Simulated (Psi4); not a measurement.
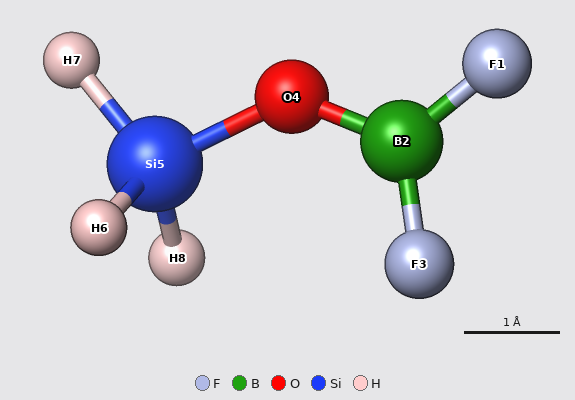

*The input geometry (ball-and-stick view, seen at a tilt; atoms are numbered from 1 in the order of the input).*

Single-point calculation of BSiH$_{3}$OF$_{2}$

System: BSiH$_{3}$OF$_{2}$.
Method: TPSSh/cc-pVTZ, RKS (Psi4 1.11).

The geometry comes from this level: PBE0-D4/def2-TZVP.

Log
```
=> Loading Basis Set <=

    Name: CC-PVTZ
    Role: ORBITAL
    Keyword: BASIS

         ---------------------------------------------------------
                                   SCF
                              RKS Reference
                        1 Threads,   1525 MiB Core
         ---------------------------------------------------------

  ==> Geometry <==

    Molecular point group: c1
    Full point group: C1

    Geometry (in Angstrom), charge = 0, multiplicity = 1:

       Center              X                  Y                   Z               Mass
    ------------   -----------------  -----------------  -----------------  -----------------
         F            1.371815510169    -1.377071441122     0.792786491517    18.998403162730
         B            0.312915510169    -0.702571441122     0.388686491517    11.009305360000
         F           -0.880484489831    -1.234771441122     0.623386491517    18.998403162730
         O            0.453815510169     0.474728558878    -0.234213508483    15.994914619570
         SI          -0.617884489831     1.574028558878    -0.867213508483    27.976926534650
         H           -1.507384489831     2.076728558878     0.207086491517     1.007825032230
         H            0.196715510169     2.675628558878    -1.423913508483     1.007825032230
         H           -1.419684489831     0.929128558878    -1.934513508483     1.007825032230

  Running in c1 symmetry.

  Rotational constants: A =      0.30994  B =      0.07559  C =      0.06210 [cm^-1]
  Rotational constants: A =   9291.86173  B =   2266.01546  C =   1861.72472 [MHz]
  Nuclear repulsion =  220.428958488731269

  Charge       = 0
  Multiplicity = 1
  Electrons    = 48
  Nalpha       = 24
  Nbeta        = 24

  ==> Algorithm <==

  SCF Algorithm Type is DF.
  DIIS enabled.
  MOM disabled.
  Fractional occupation disabled.
  Guess Type is SAD.
  Energy threshold   = 1.00e-06
  Density threshold  = 1.00e-06
  Integral threshold = 1.00e-12

  ==> Primary Basis <==

  Basis Set: CC-PVTZ
    Blend: CC-PVTZ
    Number of shells: 70
    Number of basis functions: 196
    Number of Cartesian functions: 224
    Spherical Harmonics?: true
    Max angular momentum: 3

  ==> DFT Potential <==

   => LibXC <=

    Version 7.1.2

   => Composite Functional: TPSSH <=

    TPSSh Hyb-GGA Exchange-Correlation Functional

    Deriv               =              1
    GGA                 =           TRUE
    Meta                =           TRUE

    Exchange Hybrid     =           TRUE
    MP2 Hybrid          =          FALSE

   => Exchange Functionals <=

    0.9000   Tao, Perdew, Staroverov & Scuseria

   => Exact (HF) Exchange <=

    0.1000               HF

   => Correlation Functionals <=

    1.0000   Tao, Perdew, Staroverov & Scuseria

   => LibXC Density Thresholds  <==

    XC_HYB_MGGA_XC_TPSSH:  1.00E-15

   => Molecular Quadrature <=

    Radial Scheme          =       TREUTLER
    Pruning Scheme         =           NONE
    Nuclear Scheme         =       TREUTLER

    Blocking Scheme        =         OCTREE
    BS radius alpha        =              1
    Pruning alpha          =              1
    Radial Points          =             75
    Spherical Points       =            302
    Total Points           =         173200
    Total Blocks           =           1362
    Max Points             =            256
    Max Functions          =            192
    Weights Tolerance      =       1.00E-15

   => Loading Basis Set <=

    Name: (CC-PVTZ AUX)
    Role: JKFIT
    Keyword: DF_BASIS_SCF

  ==> Integral Setup <==

  DFHelper Memory: AOs need 0.153 GiB; user supplied 0.153 GiB.
  SCF_SUBTYPE=INCORE selected. In-core MEM_DF algorithm will be used.
  Using in-core AOs.

  ==> MemDFJK: Density-Fitted J/K Matrices <==

    J tasked:                   Yes
    K tasked:                   Yes
    wK tasked:                   No
    Memory [MiB]:               156
    Algorithm:                 Core
    Schwarz Cutoff:           1E-12
    Mask sparsity (%):       5.5758
    Fitting Condition:        1E-10

   => Auxiliary Basis Set <=

  Basis Set: (CC-PVTZ AUX)
    Blend: CC-PVTZ-JKFIT
    Number of shells: 167
    Number of basis functions: 527
    Number of Cartesian functions: 634
    Spherical Harmonics?: true
    Max angular momentum: 4

  Cached 50.0% of DFT collocation blocks in 0.853 [GiB].

  Minimum eigenvalue in the overlap matrix is 1.2614234964E-03.
  Reciprocal condition number of the overlap matrix is 2.2105598159E-04.
    Using symmetric orthogonalization.

  ==> Pre-Iterations <==

  SCF Guess: Superposition of Atomic Densities via on-the-fly atomic UHF (no occupation information).

   -------------------------
    Irrep   Nso     Nmo
   -------------------------
     A        196     196
   -------------------------
    Total     196     196
   -------------------------

  ==> Iterations <==

                           Total Energy        Delta E     RMS |[F,P]|

   @DF-RKS iter SAD:  -590.70457030258240   -5.90705e+02   0.00000e+00
   @DF-RKS iter   1:  -591.17924524202886   -5.91179e+02   4.39064e-03 ADIIS+DIIS
   @DF-RKS iter   2:  -591.17924524202886    0.00000e+00   6.88868e-03 EDIIS+DIIS
   @DF-RKS iter   3:  -591.39442232844237   -2.15177e-01   1.10316e-03 EDIIS+DIIS
   @DF-RKS iter   4:  -591.40865787333178   -1.42355e-02   4.61058e-04 ADIIS+DIIS
   @DF-RKS iter   5:  -591.41067608957133   -2.01822e-03   1.19854e-04 ADIIS+DIIS
   @DF-RKS iter   6:  -591.41084512827899   -1.69039e-04   1.75686e-05 DIIS
   @DF-RKS iter   7:  -591.41084996896245   -4.84068e-06   4.51040e-06 DIIS
   @DF-RKS iter   8:  -591.41085005702018   -8.80577e-08   3.91667e-06 DIIS
   @DF-RKS iter   9:  -591.41085023436005   -1.77340e-07   2.86987e-07 Converged
  Energy and wave function converged.

  ==> Post-Iterations <==

   Electrons on quadrature grid:
      Ntotal   =   47.9999822353 ; deviation = -1.776e-05

    Orbital Energies [Eh]
    ---------------------

    Doubly Occupied:

       1A    -66.038566     2A    -24.616524     3A    -24.613265
       4A    -19.086190     5A     -6.815100     6A     -5.254544
       7A     -3.603943     8A     -3.600789     9A     -3.600746
      10A     -1.216583    11A     -1.187652    12A     -1.020040
      13A     -0.596917    14A     -0.546501    15A     -0.517407
      16A     -0.483655    17A     -0.478601    18A     -0.419231
      19A     -0.414752    20A     -0.409542    21A     -0.395044
      22A     -0.377034    23A     -0.330682    24A     -0.329618

    Virtual:

      25A     -0.011787    26A      0.018547    27A      0.046741
      28A      0.057750    29A      0.060522    30A      0.077471
      31A      0.148247    32A      0.153184    33A      0.165074
      34A      0.184833    35A      0.190775    36A      0.219696
      37A      0.249897    38A      0.255644    39A      0.264306
      40A      0.306071    41A      0.327860    42A      0.354520
      43A      0.399439    44A      0.413210    45A      0.444228
      46A      0.465260    47A      0.498155    48A      0.522077
      49A      0.542301    50A      0.559666    51A      0.620125
      52A      0.620503    53A      0.643539    54A      0.697120
      55A      0.708850    56A      0.746618    57A      0.807257
      58A      0.823115    59A      0.850378    60A      0.856393
      61A      0.861038    62A      0.878261    63A      0.904954
      64A      0.913711    65A      0.918330    66A      0.969492
      67A      0.991253    68A      1.004654    69A      1.018624
      70A      1.034201    71A      1.078950    72A      1.099949
      73A      1.128629    74A      1.195560    75A      1.221495
      76A      1.232856    77A      1.243224    78A      1.287568
      79A      1.318090    80A      1.321991    81A      1.359694
      82A      1.361310    83A      1.397531    84A      1.500052
      85A      1.519458    86A      1.549331    87A      1.554915
      88A      1.605374    89A      1.644878    90A      1.675098
      91A      1.702558    92A      1.711709    93A      1.740548
      94A      1.740882    95A      1.782254    96A      1.849298
      97A      1.928967    98A      1.956012    99A      1.961008
     100A      2.080479   101A      2.156474   102A      2.229292
     103A      2.277805   104A      2.338083   105A      2.363275
     106A      2.372077   107A      2.512962   108A      2.525386
     109A      2.561296   110A      2.603266   111A      2.626740
     112A      2.715693   113A      2.831440   114A      2.859602
     115A      2.870430   116A      2.894194   117A      2.921541
     118A      2.985857   119A      3.027530   120A      3.067630
     121A      3.173828   122A      3.205832   123A      3.284839
     124A      3.285858   125A      3.294897   126A      3.423682
     127A      3.453516   128A      3.469592   129A      3.678913
     130A      3.689920   131A      3.725204   132A      3.802543
     133A      3.804422   134A      3.808603   135A      3.870517
     136A      3.903711   137A      3.977380   138A      4.000503
     139A      4.032210   140A      4.067402   141A      4.139584
     142A      4.160912   143A      4.183164   144A      4.298929
     145A      4.317102   146A      4.376976   147A      4.668731
     148A      4.706693   149A      4.728357   150A      4.761692
     151A      4.766967   152A      4.771886   153A      5.125592
     154A      5.213465   155A      5.215346   156A      5.318541
     157A      5.435100   158A      5.510474   159A      5.572742
     160A      5.641734   161A      5.752713   162A      5.796608
     163A      6.150666   164A      6.502271   165A      6.572744
     166A      6.743668   167A      6.832894   168A      6.881773
     169A      6.888286   170A      6.903136   171A      6.925919
     172A      6.963093   173A      6.963608   174A      7.039623
     175A      7.064451   176A      7.080200   177A      7.104853
     178A      7.182241   179A      7.205029   180A      7.332711
     181A      7.395121   182A      7.613348   183A      8.300351
     184A      8.337611   185A      8.377507   186A      8.413755
     187A      8.443133   188A      8.776632   189A      8.816030
     190A      8.827039   191A      8.916373   192A      9.200335
     193A      9.238742   194A     10.492861   195A     11.454717
     196A     12.119992

    Final Occupation by Irrep:
              A
    DOCC [    24 ]
    NA   [    24 ]
    NB   [    24 ]

  @DF-RKS Final Energy:  -591.41085023435539

   => Energetics <=

    Nuclear Repulsion Energy =            220.4289584887312685
    One-Electron Energy =               -1257.3395669116541740
    Two-Electron Energy =                 495.9427540267311656
    DFT Exchange-Correlation Energy =     -50.4429958381637320
    Empirical Dispersion Energy =           0.0000000000000000
    VV10 Nonlocal Energy =                  0.0000000000000000
    Total Energy =                       -591.4108502343555074

Computation Completed

Properties will be evaluated at   0.000000,   0.000000,   0.000000 [a0]

Properties computed using the SCF density matrix

 Multipole Moments:

 ------------------------------------------------------------------------------------
     Multipole            Electronic (a.u.)      Nuclear  (a.u.)        Total (a.u.)
 ------------------------------------------------------------------------------------

 L = 1.  Multiply by 2.5417464519 to convert [e a0] to [Debye]
 Dipole X            :          3.0651749           -3.3328259           -0.2676510
 Dipole Y            :         -7.9711496            8.4967204            0.5255708
 Dipole Z            :          4.3887017           -4.6809431           -0.2922414
 Magnitude           :                                                    0.6582300

 ------------------------------------------------------------------------------------

	total time  =         24 seconds =       0.40 minutes
```

Standard output
```
TPSSH energy: -591.4108502344 Eh
```

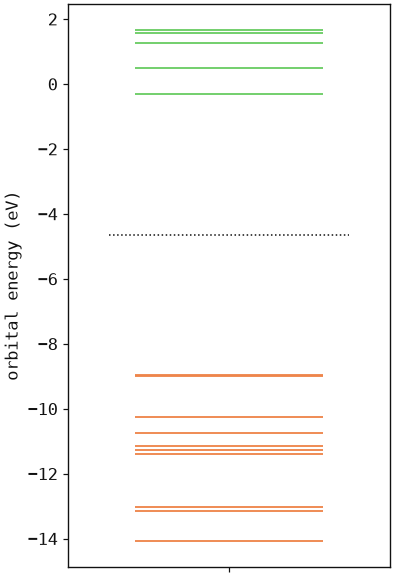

*Orbital energies near the frontier; the dotted line parts filled from empty levels, and levels within 0.02 eV of each other stand side by side.*

Highest filled −8.97 eV, lowest empty −0.32 eV, 8.65 eV apart.

The run was set up as follows.

Input file (job.py)
```python
import psi4

psi4.set_memory(1600000000)
psi4.set_num_threads(1)
psi4.core.set_output_file('output.dat', False)

mol = psi4.geometry("""
F      1.644600    -1.936200     1.091800
B      0.585700    -1.261700     0.687700
F     -0.607700    -1.793900     0.922400
O      0.726600    -0.084400     0.064800
Si    -0.345100     1.014900    -0.568200
H     -1.234600     1.517600     0.506100
H      0.469500     2.116500    -1.124900
H     -1.146900     0.370000    -1.635500
units angstrom
symmetry c1
""")

psi4.set_options({
    'basis': 'cc-pVTZ',
    'reference': 'rks',
    'scf_type': 'df',
    'orbital_optimizer_package': 'ooo',
})

result, w = psi4.energy("TPSSH", molecule=mol, return_wfn=True)
print(f'TPSSH energy: {result:.10f} Eh')
```

Run as:
```bash
python job.py
```

Key numbers

| quantity | value |
| --- | --- |
| outcome | converged |
| total energy | −591.410850 hartree |
| basis functions | 196 |
| HOMO | −8.97 eV |
| LUMO | −0.32 eV |
| dipole moment | 1.67 D |
| hardware | 1 thread of Intel Xeon (Granite Rapids), 16 GiB of memory available, shared host |
| wall time | 24 s |
| peak memory | 1.3 GiB |
